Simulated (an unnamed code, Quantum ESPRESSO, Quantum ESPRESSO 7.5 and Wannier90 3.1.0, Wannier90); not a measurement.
# straight Zr chain, spacing 2.42 Å: Wannier functions and conductance

Wanted: localised orbitals and the quantum conductance of this wire: straight Zr chain, spacing 2.42 Å.

Main program and level: Quantum ESPRESSO 7.5 and Wannier90 3.1.0; plane-wave DFT, PBE, GBRV ultrasoft pseudopotentials (cross-check by the unnamed code with PAW datasets).

## 1. The structure

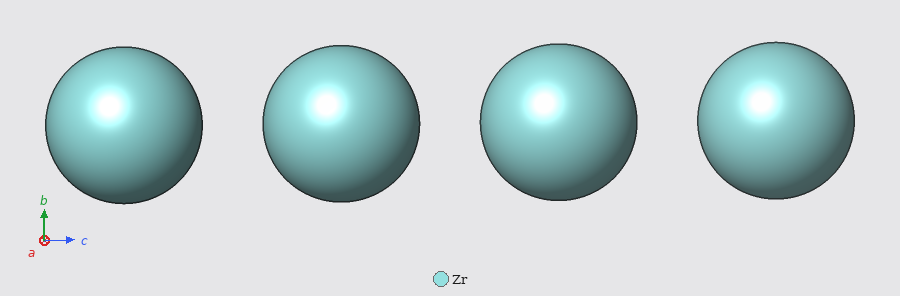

The cell as given, from the side, with the c axis across the page (zirconium light teal). 1×1×3 cells are drawn. Some periodic images of atoms are drawn too.

The cell holds 1 atom: 1 Zr. Its edges and angles: a = 8.000 Å, b = 8.000 Å, c = 2.418 Å, α = 90.0°, β = 90.0°, γ = 90.0°. Vacuum lies along a and b. The structure's axis is c.

## 2. Self-consistent run

scf.in

```
&control
  prefix = 'scf'
  outdir = './out'
  pseudo_dir = './pseudo'
  calculation = 'scf'
  tprnfor = .true.
/
&system
  ibrav = 0
  nat = 1
  ntyp = 1
  ecutwfc = 34
  ecutrho = 170
  occupations = 'smearing'
  smearing = 'mv'
  degauss = 0.005
/
&electrons
  conv_thr = 1e-07
  mixing_beta = 0.4
  electron_maxstep = 120
  mixing_mode = 'local-TF'
/
ATOMIC_SPECIES
  Zr  91.2240  zr_pbe_v1.uspp.F.UPF
CELL_PARAMETERS angstrom
  8.00000000000000 0.00000000000000 0.00000000000000
  0.00000000000000 8.00000000000000 0.00000000000000
  0.00000000000000 0.00000000000000 2.41800000000000
ATOMIC_POSITIONS crystal
  Zr  0.000000000000 0.000000000000 0.000000000000
K_POINTS automatic
  1 1 28 0 0 0
```

Command:

```
$ OMP_NUM_THREADS=1 mpirun -n 4 pw.x -nk 2 -in scf.in > scf.out
```

The log of the run:

```text
Program PWSCF v.7.5 starts
[citation notice left out]

     Parallel version (MPI & OpenMP), running on       4 processor cores
     Number of MPI processes:                 4
     Threads/MPI process:                     1

     MPI processes distributed on     1 nodes
[...]
Current dimensions of program PWSCF are:
     Max number of different atomic species (ntypx) = 10
     Max number of k-points (npk) =  40000
     Max angular momentum in pseudopotentials (lmaxx) =  4
     Message from routine setup:
     using ibrav=0 with symmetry is DISCOURAGED, use correct ibrav instead

     K-points division:     npool     =       2
     R & G space division:  proc/nbgrp/npool/nimage =       2
     Subspace diagonalization in iterative solution of the eigenvalue problem:
     a serial algorithm will be used

     Parallelization info
     --------------------
     sticks:   dense  smooth     PW     G-vecs:    dense   smooth      PW
     Min        1546    1234    388                19587    14006    2464
     Max        1547    1235    389                19588    14007    2465
     Sum        3093    2469    777                39175    28013    4929

     Using Slab Decomposition

     bravais-lattice index     =            0
     lattice parameter (alat)  =      15.1178  a.u.
     unit-cell volume          =    1044.3183 (a.u.)^3
     number of atoms/cell      =            1
     number of atomic types    =            1
     number of electrons       =        12.00
     number of Kohn-Sham states=           10
     kinetic-energy cutoff     =      34.0000  Ry
     charge density cutoff     =     170.0000  Ry
     scf convergence threshold =      1.0E-07
     mixing beta               =       0.4000
     number of iterations used =            8  local-TF  mixing
     Exchange-correlation= SLA  PW   PBE  PBE
                           (   1   4   3   4   0   0   0)

     celldm(1)=  15.117809  celldm(2)=   0.000000  celldm(3)=   0.000000
     celldm(4)=   0.000000  celldm(5)=   0.000000  celldm(6)=   0.000000

     crystal axes: (cart. coord. in units of alat)
               a(1) = (   1.000000   0.000000   0.000000 )
               a(2) = (   0.000000   1.000000   0.000000 )
               a(3) = (   0.000000   0.000000   0.302250 )

     reciprocal axes: (cart. coord. in units 2 pi/alat)
               b(1) = (  1.000000  0.000000  0.000000 )
               b(2) = (  0.000000  1.000000  0.000000 )
               b(3) = (  0.000000  0.000000  3.308519 )

     PseudoPot. # 1 for Zr read from file:
     ./pseudo/zr_pbe_v1.uspp.F.UPF
     Pseudo is Ultrasoft + core correction, Zval = 12.0
     Generated by new atomic code, or converted to UPF format
     Using radial grid of  887 points,  6 beta functions with:
                l(1) =   0
                l(2) =   0
                l(3) =   1
                l(4) =   1
                l(5) =   2
                l(6) =   2
     Q(r) pseudized with  6 coefficients,  rinner =    1.200   1.200   1.200
                                                       1.200   1.200

     atomic species   valence    mass     pseudopotential
     Zr               12.00    91.22400     Zr( 1.00)

     16 Sym. Ops., with inversion, found

   Cartesian axes

     site n.     atom                  positions (alat units)
         1        Zr     tau(   1) = (   0.0000000   0.0000000   0.0000000  )

     number of k points=    15  Marzari-Vanderbilt smearing, width (Ry)=  0.0050
                       cart. coord. in units 2pi/alat
        k(    1) = (   0.0000000   0.0000000   0.0000000), wk =   0.0714286
        k(    2) = (   0.0000000   0.0000000   0.1181614), wk =   0.1428571
        k(    3) = (   0.0000000   0.0000000   0.2363228), wk =   0.1428571
        k(    4) = (   0.0000000   0.0000000   0.3544842), wk =   0.1428571
        k(    5) = (   0.0000000   0.0000000   0.4726456), wk =   0.1428571
        k(    6) = (   0.0000000   0.0000000   0.5908070), wk =   0.1428571
        k(    7) = (   0.0000000   0.0000000   0.7089685), wk =   0.1428571
        k(    8) = (   0.0000000   0.0000000   0.8271299), wk =   0.1428571
        k(    9) = (   0.0000000   0.0000000   0.9452913), wk =   0.1428571
        k(   10) = (   0.0000000   0.0000000   1.0634527), wk =   0.1428571
[...]
k(   15) = (   0.0000000   0.0000000  -1.6542597), wk =   0.0714286

     Dense  grid:    39175 G-vectors     FFT dimensions: (  64,  64,  20)

     Smooth grid:    28013 G-vectors     FFT dimensions: (  60,  60,  18)

     Estimated max dynamical RAM per process >      42.94 MB

     Estimated total dynamical RAM >     162.20 MB

     Check: negative core charge=   -0.000002

     Initial potential from superposition of free atoms

     starting charge      11.9979, renormalised to      12.0000

     negative rho (up, down):  6.242E-02 0.000E+00
     Starting wfcs are   13 randomized atomic wfcs

     total cpu time spent up to now is        0.9 secs

     per-process dynamical memory:    18.3 Mb

     Self-consistent Calculation

     iteration #  1     ecut=    34.00 Ry     beta= 0.40
     Davidson diagonalization with overlap
     ethr =  1.00E-02,  avg # of iterations =  2.0

     negative rho (up, down):  6.222E-02 0.000E+00

     total cpu time spent up to now is        1.2 secs

     total energy              =     -98.92743855 Ry
     estimated scf accuracy    <       0.33856902 Ry

     iteration #  2     ecut=    34.00 Ry     beta= 0.40
[...]
negative rho (up, down):  6.138E-02 0.000E+00

[...]
total energy              =     -98.84241217 Ry
     estimated scf accuracy    <       0.18300638 Ry

     iteration #  3     ecut=    34.00 Ry     beta= 0.40
[...]
negative rho (up, down):  6.092E-02 0.000E+00

[...]
total energy              =     -98.87384570 Ry
     estimated scf accuracy    <       0.02253715 Ry

     iteration #  4     ecut=    34.00 Ry     beta= 0.40
[...]
negative rho (up, down):  5.970E-02 0.000E+00

[...]
total energy              =     -98.87244983 Ry
     estimated scf accuracy    <       0.01148328 Ry

     iteration #  5     ecut=    34.00 Ry     beta= 0.40
[...]
negative rho (up, down):  6.004E-02 0.000E+00

[...]
total energy              =     -98.87597820 Ry
     estimated scf accuracy    <       0.00133888 Ry

     iteration #  6     ecut=    34.00 Ry     beta= 0.40
[...]
negative rho (up, down):  6.012E-02 0.000E+00

[...]
total energy              =     -98.87631053 Ry
     estimated scf accuracy    <       0.00214128 Ry

     iteration #  7     ecut=    34.00 Ry     beta= 0.40
[...]
negative rho (up, down):  6.019E-02 0.000E+00

[...]
total energy              =     -98.87504100 Ry
     estimated scf accuracy    <       0.00201164 Ry

     iteration #  8     ecut=    34.00 Ry     beta= 0.40
[...]
negative rho (up, down):  6.026E-02 0.000E+00

[...]
total energy              =     -98.87547893 Ry
     estimated scf accuracy    <       0.00010103 Ry

     iteration #  9     ecut=    34.00 Ry     beta= 0.40
[...]
negative rho (up, down):  6.027E-02 0.000E+00

[...]
total energy              =     -98.87548928 Ry
     estimated scf accuracy    <       0.00004733 Ry

     iteration # 10     ecut=    34.00 Ry     beta= 0.40
[...]
negative rho (up, down):  6.022E-02 0.000E+00

[...]
total energy              =     -98.87547574 Ry
     estimated scf accuracy    <       0.00004068 Ry

     iteration # 11     ecut=    34.00 Ry     beta= 0.40
[...]
negative rho (up, down):  6.021E-02 0.000E+00

[...]
total energy              =     -98.87547478 Ry
     estimated scf accuracy    <       0.00000864 Ry

     iteration # 12     ecut=    34.00 Ry     beta= 0.40
[...]
negative rho (up, down):  6.021E-02 0.000E+00

[...]
total energy              =     -98.87547619 Ry
     estimated scf accuracy    <       0.00000038 Ry

     iteration # 13     ecut=    34.00 Ry     beta= 0.40
[...]
negative rho (up, down):  6.022E-02 0.000E+00

[...]
total energy              =     -98.87547622 Ry
     estimated scf accuracy    <       0.00000024 Ry

     iteration # 14     ecut=    34.00 Ry     beta= 0.40
[...]
negative rho (up, down):  6.023E-02 0.000E+00

[...]
total energy              =     -98.87547616 Ry
     estimated scf accuracy    <       0.00000016 Ry

     iteration # 15     ecut=    34.00 Ry     beta= 0.40
[...]
negative rho (up, down):  6.023E-02 0.000E+00

[...]
End of self-consistent calculation

          k = 0.0000 0.0000 0.0000 (  3525 PWs)   bands (ev):

   -50.1421 -28.2840 -28.2840 -25.4397  -3.1021  -2.2803  -1.0028  -0.8836
     0.6351   0.6351

          k = 0.0000 0.0000 0.1182 (  3509 PWs)   bands (ev):

   -50.1327 -28.2764 -28.2764 -25.5067  -2.9912  -2.2339  -0.9789  -0.8602
     0.6355   0.6355

          k = 0.0000 0.0000 0.2363 (  3505 PWs)   bands (ev):

   -50.1049 -28.2539 -28.2539 -25.7015  -2.6892  -2.0713  -0.9075  -0.7903
     0.6282   0.6282

          k = 0.0000 0.0000 0.3545 (  3513 PWs)   bands (ev):

   -50.0596 -28.2175 -28.2175 -26.0069  -2.3219  -1.6873  -0.7899  -0.6751
     0.5864   0.5864

          k = 0.0000 0.0000 0.4726 (  3489 PWs)   bands (ev):

   -49.9988 -28.1688 -28.1688 -26.3981  -2.0081  -0.9944  -0.6282  -0.5167
     0.4636   0.4636

          k = 0.0000 0.0000 0.5908 (  3489 PWs)   bands (ev):

   -49.9248 -28.1097 -28.1097 -26.8473  -1.6977  -0.4255  -0.3183  -0.0826
     0.2123   0.2123

[...]
the Fermi energy is    -0.8757 ev

!    total energy              =     -98.87547614 Ry
     estimated scf accuracy    <       0.00000005 Ry
     smearing contrib. (-TS)   =       0.00010617 Ry
     internal energy E=F+TS    =     -98.87558231 Ry

     The total energy is F=E-TS. E is the sum of the following terms:
     one-electron contribution =    -129.34444133 Ry
     hartree contribution      =      62.69290314 Ry
     xc contribution           =     -17.72976839 Ry
     ewald contribution        =     -14.49427573 Ry

     convergence has been achieved in  15 iterations

     negative rho (up, down):  6.023E-02 0.000E+00

     Forces acting on atoms (cartesian axes, Ry/au):

     atom    1 type  1   force =     0.00000000    0.00000000    0.00000000

     Total force =     0.000000     Total SCF correction =     0.000000

[...]
=------------------------------------------------------------------------------=
   JOB DONE.
=------------------------------------------------------------------------------=
```

The job ended after 5.6 s (4 MPI ranks of Intel Xeon at 2.60GHz (Ice Lake), shared host; peak memory 0.35 GiB; 22 s of CPU time).

Numbers from this step:

| Item | Value |
| --- | --- |
| free energy | -1345.2694 eV |
| Fermi energy | -0.8757 eV |

The program's own clock; routines nest. Time by routine:

| routine | wall time (s) | calls |
| --- | --- | --- |
| PWSCF | 4.96 | 1 |
| electrons | 4 | 1 |
| c_bands | 1.95 | 15 |
| cegterg | 1.77 | 120 |
| fftw | 1.69 | 6870 |
| h_psi | 1.58 | 356 |
| vloc_psi | 1.5 | 356 |
| sum_band | 0.85 | 15 |
| init_run | 0.81 | 1 |
| mix_rho | 0.65 | 15 |
| ffts | 0.6 | 919 |
| newd | 0.36 | 16 |
| fft | 0.34 | 217 |
| potinit | 0.29 | 1 |

The run needed 15 iterations to bring the estimated error under 1e-07 Ry.

## 3. Full uniform mesh without symmetry

Wannier90 needs the states on a whole uniform mesh, listed point by point, without symmetry.

nscf.in

```
&control
  prefix = 'nscf'
  outdir = './out'
  pseudo_dir = './pseudo'
  calculation = 'nscf'
/
&system
  ibrav = 0
  nat = 1
  ntyp = 1
  ecutwfc = 34
  ecutrho = 170
  occupations = 'smearing'
  smearing = 'mv'
  degauss = 0.005
  nosym = .true.
  noinv = .true.
  nbnd = 35
/
&electrons
  conv_thr = 1e-08
  mixing_beta = 0.4
  electron_maxstep = 120
  mixing_mode = 'local-TF'
  diago_full_acc = .true.
/
ATOMIC_SPECIES
  Zr  91.2240  zr_pbe_v1.uspp.F.UPF
CELL_PARAMETERS angstrom
  8.00000000000000 0.00000000000000 0.00000000000000
  0.00000000000000 8.00000000000000 0.00000000000000
  0.00000000000000 0.00000000000000 2.41800000000000
ATOMIC_POSITIONS crystal
  Zr  0.000000000000 0.000000000000 0.000000000000
K_POINTS crystal
14
  0.0000000000 0.0000000000 0.0000000000 0.0714285714
  0.0000000000 0.0000000000 0.0714285714 0.0714285714
  0.0000000000 0.0000000000 0.1428571429 0.0714285714
  0.0000000000 0.0000000000 0.2142857143 0.0714285714
  0.0000000000 0.0000000000 0.2857142857 0.0714285714
  0.0000000000 0.0000000000 0.3571428571 0.0714285714
  0.0000000000 0.0000000000 0.4285714286 0.0714285714
  0.0000000000 0.0000000000 0.5000000000 0.0714285714
  0.0000000000 0.0000000000 0.5714285714 0.0714285714
  0.0000000000 0.0000000000 0.6428571429 0.0714285714
  0.0000000000 0.0000000000 0.7142857143 0.0714285714
  0.0000000000 0.0000000000 0.7857142857 0.0714285714
  0.0000000000 0.0000000000 0.8571428571 0.0714285714
  0.0000000000 0.0000000000 0.9285714286 0.0714285714
```

Command:

```
$ cp -r out/scf.save out/nscf.save
$ cp out/scf.xml out/nscf.xml
$ OMP_NUM_THREADS=1 mpirun -n 4 pw.x -nk 1 -in nscf.in > nscf.out
```

The log of the run:

```text
[banner, memory and clock lines left out]
Program PWSCF v.7.5 starts
[citation notice left out]

[...]
bravais-lattice index     =            0
     lattice parameter (alat)  =      15.1178  a.u.
     unit-cell volume          =    1044.3183 (a.u.)^3
     number of atoms/cell      =            1
     number of atomic types    =            1
     number of electrons       =        12.00
     number of Kohn-Sham states=           35
     kinetic-energy cutoff     =      34.0000  Ry
     charge density cutoff     =     170.0000  Ry
     Exchange-correlation= SLA  PW   PBE  PBE
                           (   1   4   3   4   0   0   0)

[...]
PseudoPot. # 1 for Zr read from file:
     ./pseudo/zr_pbe_v1.uspp.F.UPF
     Pseudo is Ultrasoft + core correction, Zval = 12.0
     Generated by new atomic code, or converted to UPF format
     Using radial grid of  887 points,  6 beta functions with:
                l(1) =   0
                l(2) =   0
                l(3) =   1
                l(4) =   1
                l(5) =   2
                l(6) =   2
     Q(r) pseudized with  6 coefficients,  rinner =    1.200   1.200   1.200
                                                       1.200   1.200

     atomic species   valence    mass     pseudopotential
     Zr               12.00    91.22400     Zr( 1.00)

     No symmetry found

[...]
number of k points=    14  Marzari-Vanderbilt smearing, width (Ry)=  0.0050
[...]
Dense  grid:    39175 G-vectors     FFT dimensions: (  64,  64,  20)

     Smooth grid:    28013 G-vectors     FFT dimensions: (  60,  60,  18)

     Check: negative core charge=   -0.000002

     The potential is recalculated from file :
     ./out/nscf.save/charge-density

     negative rho (up, down):  6.023E-02 0.000E+00
     Starting wfcs are   13 randomized atomic wfcs +   22 random wfcs

     Band Structure Calculation
     Davidson diagonalization with overlap

     ethr =  8.33E-11,  avg # of iterations = 34.6

     End of band structure calculation

          k = 0.0000 0.0000 0.0000 (  3525 PWs)   bands (ev):

   -50.1389 -28.2812 -28.2812 -25.4359  -3.0993  -2.2786  -1.0012  -0.8819
     0.6358   0.6358   2.4432   3.4391   4.7731   4.7731   5.5197   5.6083
     5.6748   5.6748   8.3672   8.3672  10.0675  10.4613  10.6875  10.6875
    11.6175  12.1308  12.1308  12.8611  12.8991  13.2213  17.1740  17.1740
    17.6762  17.6762  18.5368

          k = 0.0000 0.0000 0.2363 (  3505 PWs)   bands (ev):

   -50.1016 -28.2512 -28.2512 -25.6977  -2.6869  -2.0690  -0.9060  -0.7886
     0.6290   0.6290   2.5717   3.5568   4.6033   4.6033   5.3888   5.3888
     5.6494   5.7170   8.6916   8.6916  10.1955  10.5547  10.9515  10.9515
    11.7488  12.3143  12.3143  12.9714  12.9793  13.3430  17.5139  17.5139
    17.9541  17.9541  18.6672

[...]
the Fermi energy is    -0.9138 ev
     (compare with:    -0.8757 eV, computed in scf)

[...]
```

It took 6.3 s on 4 MPI ranks; peak memory 0.22 GiB.

Read from the output:

- Fermi energy: -0.9138 eV

The program's own clock; routines nest. Time by routine:

| routine | wall time (s) | calls |
| --- | --- | --- |
| PWSCF | 5.65 | 1 |
| electrons | 4.9 | 1 |
| c_bands | 4.9 | 1 |
| cegterg | 4.7 | 32 |
| h_psi | 3.01 | 530 |
| vloc_psi | 2.88 | 530 |
| fftw | 2.63 | 20122 |
| cdiaghg | 0.71 | 498 |
| init_run | 0.57 | 1 |
| potinit | 0.28 | 1 |
| ffts | 0.27 | 1 |
| interpolate | 0.27 | 1 |
| hinit0 | 0.25 | 1 |
| fft | 0.22 | 13 |

## 4. Neighbour list from wannier90 -pp, with dis_win_max − E_F = 9.0

A first try, with customary settings: the .win file sets projections and windows, and states in the frozen window are kept exactly.

wan_try.win

```
num_wann = 9
num_bands = 35
num_iter = 200
num_print_cycles = 20
conv_tol = 1e-8
conv_window = 5
guiding_centres = true
dis_num_iter = 1500
dis_conv_tol = 1e-8
dis_win_min = -11.8757
dis_win_max = 8.1243
dis_froz_max = 0.6243
search_shells = 120
fermi_energy = -0.8757

transport = true
transport_mode = bulk
one_dim_axis = z
dist_cutoff = 16.83
dist_cutoff_mode = one_dim
tran_win_min = -4.0
tran_win_max = 2.0
tran_energy_step = 0.02

bands_plot = true
bands_num_points = 96
begin kpoint_path
G 0.0 0.0 0.0 Z 0.0 0.0 0.5
end kpoint_path

begin projections
Zr:s;p;d
end projections

begin unit_cell_cart
ang
  8.0000000000 0.0000000000 0.0000000000
  0.0000000000 8.0000000000 0.0000000000
  0.0000000000 0.0000000000 2.4180000000
end unit_cell_cart

begin atoms_frac
  Zr 0.0000000000 0.0000000000 0.0000000000
end atoms_frac

mp_grid = 1 1 14
begin kpoints
  0.0 0.0 0.0000000000
  0.0 0.0 0.0714285714
  0.0 0.0 0.1428571429
  0.0 0.0 0.2142857143
  0.0 0.0 0.2857142857
  0.0 0.0 0.3571428571
  0.0 0.0 0.4285714286
  0.0 0.0 0.5000000000
  0.0 0.0 0.5714285714
  0.0 0.0 0.6428571429
  0.0 0.0 0.7142857143
  0.0 0.0 0.7857142857
  0.0 0.0 0.8571428571
  0.0 0.0 0.9285714286
end kpoints
```

Command:

```
$ OMP_NUM_THREADS=1 wannier90.x -pp wan_try > wan_try.pp.log
```

## 5. Overlaps and projections

The follow-up step for that run.

wan_try.p2w.in

```
&inputpp
  prefix = 'nscf'
  outdir = './out'
  seedname = 'wan_try'
  write_mmn = .true.
  write_amn = .true.
  write_unk = .false.
/
```

Command:

```
$ OMP_NUM_THREADS=1 mpirun -n 4 pw2wannier90.x -in wan_try.p2w.in > wan_try.p2w.out
```

Elapsed: 3 s, on 4 MPI ranks; peak memory 0.21 GiB; 11 s of CPU time.

[end of part 1 of 6]

[Logs are printed without paths, hosts, clocks, repeated set-up lines and the standing remarks that a program may print on its own settings, such as how far it seeks lower states.]

[Hosts, paths, dates, database ids (printed as entryN), source tags and the programs' standing remarks are cut or masked in the printed files.]

[Maps of the electrostatic potential energy from the unnamed code leave out the sawtooth potential of an applied field or a dipole correction, so their vacuum need not be flat; planar profiles and work functions include it.]
